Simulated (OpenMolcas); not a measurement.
**Excited-state calculation of GaCl (part 1 of 4)**

The run: excited-state calculation of GaCl, SMILES [Cl][Ga]. Method and program: CASPT2/ANO-RCC-VDZP, DKH2 (OpenMolcas 26.06).

The geometry comes from this level: PBE0-D4/def2-TZVP.

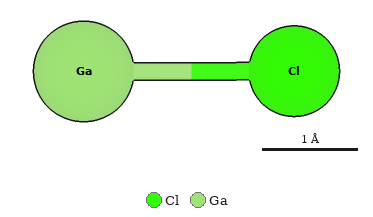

The structure (ball-and-stick view, seen on its broad side). Sticks mark near contacts. Bond lengths as drawn: Cl–Ga 2.22 Å.

## The input
```
* ClGa CASPT2
&GATEWAY
COORD
geom.xyz
BASIS
ANO-RCC-VDZP
GROUP
NoSym
&SEWARD
&RASSCF
FILEORB
$CurrDir/step2.RasOrb
SPIN
1
NACTEL
4 0 0
INACTIVE
22
RAS2
4
CIROOT
2 2 1
ORBLISTING
NoCore
&CASPT2
MULTISTATE
all
IPEA
0.15
SIG1
0.2
```

## File geom.xyz
```
2

Cl     0.000000     0.000000    -0.023560
Ga     0.000000     0.000000     2.192160
```

Hardware: 1 thread of Intel Xeon (Granite Rapids), 64 GiB of memory available, shared host.

Run as:
```bash
export MOLCAS_MEM=1860
pymolcas step5.input > step5.log
```

## What the program printed
```
--- Start Module: gateway ---

                                              &GATEWAY

                       available to each process: 1.9 GB of memory, 1 thread

++    Symmetry information:
      ---------------------

                    Character Table for C1

                             E
                    a        1  x, y, xy, Rz, z, xz, Ry, yz, Rx, I
--

++    Basis set information:
      ----------------------

      Basis set label: CL.ANO-RCC...4S3P1D.

      Electronic valence basis set:
      ------------------
      Associated Effective Charge  17.000000 au
      Associated Actual Charge     17.000000 au
      Nuclear Model: Point charge

      Shell  nPrim  nBasis  Cartesian Spherical Contaminant
         s      17       4        X
         p      12       3        X
         d       5       1                 X

      Basis set label: GA.ANO-RCC...5S4P2D.

      Electronic valence basis set:
      ------------------
      Associated Effective Charge  31.000000 au
      Associated Actual Charge     31.000000 au
      Nuclear Model: Point charge

      Shell  nPrim  nBasis  Cartesian Spherical Contaminant
         s      20       5        X
         p      17       4        X
         d      11       2                 X
--

++    Molecular structure info:
      -------------------------

                    ************************************************
                    **** Cartesian Coordinates / bohr, angstrom ****
                    ************************************************

     Center  Label                x              y              z                     x              y              z
        1      CL1              0.000000       0.000000      -0.044522              0.000000       0.000000      -0.023560
        2      GA2              0.000000       0.000000       4.142582              0.000000       0.000000       2.192160
--

            Nuclear Potential Energy            125.86264959 au

--- Stop Module: gateway /rc=_RC_ALL_IS_WELL_ ---

--- Start Module: seward ---

                                              &SEWARD

                       available to each process: 1.9 GB of memory, 1 thread

               SEWARD will generate:
                  Multipole Moment integrals up to order  2
                  Kinetic Energy integrals
                  Nuclear Attraction integrals (point charge)
                  One-Electron Hamiltonian integrals
                  Velocity integrals
                  Relativistic Douglas-Kroll-Hess integrals:
                    - Parametrization         : EXP
                    - DKH order of Hamiltonian: 2
                    - DKH order of Properties : 0
                         - multipole moment operators
                         - electric potential operators
                         - contact operators
                  Orbital angular momentum around (  0.0000   0.0000   2.7333 )
                  Velocity quadrupole around (  0.0000   0.0000   2.7333 )
                  Atomic mean-field integrals
                  Two-Electron Repulsion integrals

                   Integrals are discarded if absolute value <: 1.00E-14
                   Integral cutoff threshold is set to       <: 1.00E-16

            Nuclear Potential Energy            125.86264959 au

      Basis set specifications :
      Symmetry species         a
      Basis functions           45

--- Stop Module: seward /rc=_RC_ALL_IS_WELL_ ---
--- Module seward spent 2 seconds ---

--- Start Module: rasscf ---

                                              &RASSCF

                       available to each process: 1.9 GB of memory, 1 thread

      Header of the ONEINT file:
      --------------------------

      OrdInt status: non-squared

      Cartesian coordinates in angstrom:
      -----------------------------------------------------
      No.  Label        X            Y            Z
      -----------------------------------------------------
       1   CL1        0.00000000   0.00000000  -0.02356000
       2   GA2        0.00000000   0.00000000   2.19216000
      -----------------------------------------------------
      Nuclear repulsion energy =  125.86264959

++    Wave function specifications:
      -----------------------------

      Number of closed shell electrons          44
      Number of electrons in active shells       4
      Max number of holes in RAS1 space          0
      Max nr of electrons in RAS3 space          0
      Number of inactive orbitals               22
      Number of active orbitals                  4
      Number of secondary orbitals              19
      Spin quantum number                      0.0
      State symmetry                             1
--

++    Orbital specifications:
      -----------------------

      Symmetry species                           1
                                                 a
      Frozen orbitals                            0
      Inactive orbitals                         22
      Active orbitals                            4
      RAS1 orbitals                              0
      RAS2 orbitals                              4
      RAS3 orbitals                              0
      Secondary orbitals                        19
      Deleted orbitals                           0
      Number of basis functions                 45
--

++    CI expansion specifications:
      ----------------------------

      Number of CSFs                            20
      Number of spin combinations               21
      Number of determinants                    36
      Number of root(s) required                 2
      Root chosen for geometry opt.              2
      CI roots used                              1     2
      weights                                0.500 0.500
      highest root included in the CI            2
      max. size of the explicit Hamiltonian     20
--

++    Optimization specifications:
      ----------------------------

      RASSCF algorithm: Conventional
      Maximum number of macro iterations       200
      Maximum number of SX iterations          100
      Threshold for RASSCF energy            1.000E-08
      Threshold for max MO rotation          1.000E-01
      Threshold for max BLB element          1.000E-04
      Level shift parameter                  5.000E-01
      Make Quasi-Newton update
--

      The MO-coefficients are taken from the file:
      step2.RasOrb
      Title: RASSCF average (pseudo-natural) orbitals

      Total molecular charge    0.00

      ************************************************************************************************************************
      *                                            Wave function control section                                             *
      ************************************************************************************************************************

                                         RASSCF iterations: Energy and convergence statistics
                                         ----------------------------------------------------

          iter iter root      energy       change     param      element    value   shift minimum  type update hh:mm:ss
 Nr of preliminary CI iterations:   1
      Total energies have been shifted. Add                -2000.00 au
        1   1   17    0  -402.99283263    0.00E+00  -1.24E-01*  25  43 1 -8.15E-02*  0.31   0.00    SX    NO    0:00:00
        2   1   13    0  -403.03332477   -4.05E-02* -1.20E-01*  25  30 1  3.57E-02*  0.29   0.00    SX    NO    0:00:00
        3   1   12    0  -403.04664027   -1.33E-02*  1.48E-01*  20  23 1 -2.54E-02*  0.29   0.00    SX    NO    0:00:00
        4   1   10    0  -403.05190105   -5.26E-03*  1.90E-01*  20  23 1 -1.85E-02*  0.30   0.00    SX    NO    0:00:00
        5   1   10    0  -403.05429880   -2.40E-03*  1.77E-01*  20  23 1 -1.36E-02*  0.30   2.50    LS   YES    0:00:00
        6   1    9    0  -403.05578832   -1.49E-03*  1.70E-01*  20  23 1 -9.42E-03*  0.30   2.50    LS   YES    0:00:00
        7   1    9    0  -403.05657449   -7.86E-04*  2.33E-01*  17  44 1  1.24E-02*  0.30   1.93    QN   YES    0:00:00
        8   1    9    0  -403.05725061   -6.76E-04*  3.25E-01*  20  23 1 -3.86E-03*  0.30   2.50    QN   YES    0:00:00
        9   1    8    0  -403.05796858   -7.18E-04* -1.87E-01*  25  30 1 -4.45E-03*  0.30   1.43    QN   YES    0:00:00
       10   1    8    0  -403.05829538   -3.27E-04* -1.27E-01*  25  30 1 -3.87E-03*  0.30   1.23    QN   YES    0:00:00
       11   1   12    0  -403.05895113   -6.56E-04* -1.24E-01*  18  41 1  5.48E-03*  0.30   2.50    LS   YES    0:00:00
       12   1   12    0  -403.05965310   -7.02E-04* -2.89E-01*  21  23 1 -8.13E-03*  0.30   2.50    QN   YES    0:00:00
       13   1   22    0  -403.06135448   -1.70E-03*  1.82E-01*  17  44 1 -1.40E-02*  0.29   1.73    QN   YES    0:00:00
       14   1   15    0  -403.06325839   -1.90E-03*  1.70E-01*  16  42 1  1.29E-02*  0.29   2.50    LS   YES    0:00:00
       15   1   12    0  -403.06453874   -1.28E-03*  1.26E-01*  24  43 1 -1.27E-02*  0.29   2.03    SX   YES    0:00:00
       16   1   11    0  -403.06819519   -3.66E-03*  1.23E-01*  25  30 1  7.99E-03*  0.28   2.41    LS   YES    0:00:00
       17   1   10    0  -403.07022531   -2.03E-03*  1.78E-01*  21  43 1  1.29E-02*  0.28   1.58    QN   YES    0:00:00
       18   1   10    0  -403.07115563   -9.30E-04* -7.68E-02   18  41 1 -9.00E-03*  0.28   1.26    QN   YES    0:00:00
       19   1   10    0  -403.07147318   -3.18E-04*  3.28E-02   24  43 1  6.32E-03*  0.28   1.04    QN   YES    0:00:00
       20   1   10    0  -403.07162368   -1.50E-04*  2.24E-02   24  43 1  3.95E-03*  0.28   1.47    QN   YES    0:00:00
       21   1   10    0  -403.07168970   -6.60E-05*  9.51E-03   20  25 1 -3.45E-03*  0.28   1.27    QN   YES    0:00:00
       22   1   10    0  -403.07169350   -3.80E-06*  3.28E-03   20  25 1 -3.17E-03*  0.28   0.71    QN   YES    0:00:00
       23   1   10    0  -403.07168844    5.07E-06* -8.98E-03   20  25 1 -3.19E-03*  0.28  -0.50    SX   YES    0:00:00
       24   1   10    0  -403.07179047   -1.02E-04* -1.28E-02   20  25 1 -1.98E-03*  0.28   2.50    LS   YES    0:00:00
       25   1    9    0  -403.07186202   -7.16E-05*  3.56E-02   20  23 1 -1.03E-03*  0.28   1.29    QN   YES    0:00:00
       26   1    8    0  -403.07191234   -5.03E-05*  1.58E-02   16  42 1  8.45E-04*  0.28   1.46    LS   YES    0:00:00
       27   1    8    0  -403.07191771   -5.37E-06* -3.96E-03   16  42 1  1.08E-03*  0.28   1.01    QN   YES    0:00:00
       28   1    8    0  -403.07192472   -7.01E-06* -2.47E-03   23  28 1  2.97E-04*  0.28   1.63    LS   YES    0:00:00
       29   1    8    0  -403.07192591   -1.19E-06* -2.60E-03   18  41 1 -3.15E-04*  0.28   0.99    QN   YES    0:00:00
       30   1    7    0  -403.07192715   -1.24E-06* -1.57E-03   18  41 1 -1.19E-04*  0.28   1.60    LS   YES    0:00:00
       31   1    7    0  -403.07192738   -2.28E-07*  6.08E-04   20  43 1 -1.32E-04*  0.28   1.07    QN   YES    0:00:00
       32   1    7    0  -403.07192751   -1.36E-07*  4.23E-04   21  43 1 -3.95E-05   0.28   1.70    LS   YES    0:00:00
       33   1    7    0  -403.07192754   -2.34E-08* -2.59E-04   20  33 1  4.36E-05   0.28   0.90    QN   YES    0:00:00
       34   1    6    0  -403.07192756   -1.94E-08* -2.42E-04   20  43 1  2.07E-05   0.28   1.71    QN   YES    0:00:00
       35   1    5    0  -403.07192756   -8.69E-09  -1.19E-04   20  25 1 -1.24E-05   0.28   1.26    QN   YES    0:00:00
      Convergence after 35 iterations
       36   1    5    0  -403.07192757   -1.96E-09  -1.19E-04   20  25 1 -8.83E-06   0.28   1.26    QN   YES    0:00:00

      ************************************************************************************************************************
                                                      Wave function printout:
                       occupation of active orbitals, and spin coupling of open shells (u,d: Spin up or down)
      ************************************************************************************************************************

      Note: transformation to natural orbitals
      has been made, which may change the order of the CSFs.

      printout of CI-coefficients larger than  0.05 for root  1
      energy=   -2403.161378
      conf/sym  1111     Coeff  Weight
             1  2200  -0.98764 0.97543
             6  2020   0.05568 0.00310
             9  ud20  -0.08187 0.00670
            12  0220   0.07344 0.00539
            14  0202   0.08305 0.00690

      printout of CI-coefficients larger than  0.05 for root  2
      energy=   -2402.982477
      conf/sym  1111     Coeff  Weight
             4  u2d0  -0.98156 0.96346
            10  udud   0.15654 0.02451
            15  uudd   0.08248 0.00680
            17  u0d2  -0.06852 0.00470

      Natural orbitals and occupation numbers for root  1
      sym 1:   1.960695   1.990574   0.030722   0.018008

      Natural orbitals and occupation numbers for root  2
      sym 1:   0.999998   1.959425   1.000002   0.040575

      ************************************************************************************************************************
      *                                                    Final results                                                     *
      ************************************************************************************************************************

++    Final optimization conditions:
      ------------------------------

      Average CI energy                           -2403.07192757
      RASSCF energy for state  2                  -2402.98247743
      Super-CI energy                                -0.00000000
      RASSCF energy change                           -0.00000000
      Max change in MO coefficients              -1.601E-04
      Max non-diagonal density matrix element    -1.189E-04
      Maximum BLB matrix element                 -8.834E-06
      (orbital pair  20,  25 in symmetry   1)
      Norm of electronic gradient            8.199E-02
--

      Final state energy(ies):
      ------------------------

::    RASSCF root number  1 Total energy:  -2403.16137770
::    RASSCF root number  2 Total energy:  -2402.98247743

++    Molecular orbitals:
      -------------------

      Pseudonatural active orbitals and approximate occupation numbers

      Molecular orbitals for symmetry species 1: a

      Orbital                 1         2         3         4         5         6         7         8         9        10
      Energy          -383.6958 -105.2042  -49.3090  -42.7704  -42.7699  -42.7693  -10.6251   -8.0273   -8.0243   -8.0241
      Occ. No.           2.0000    2.0000    2.0000    2.0000    2.0000    2.0000    2.0000    2.0000    2.0000    2.0000
```

The OpenMolcas run behind this (2 atoms in its input) took 4.5 s on one thread of Intel Xeon 6975P-C (Granite Rapids). The machine was shared, so the time is rough.
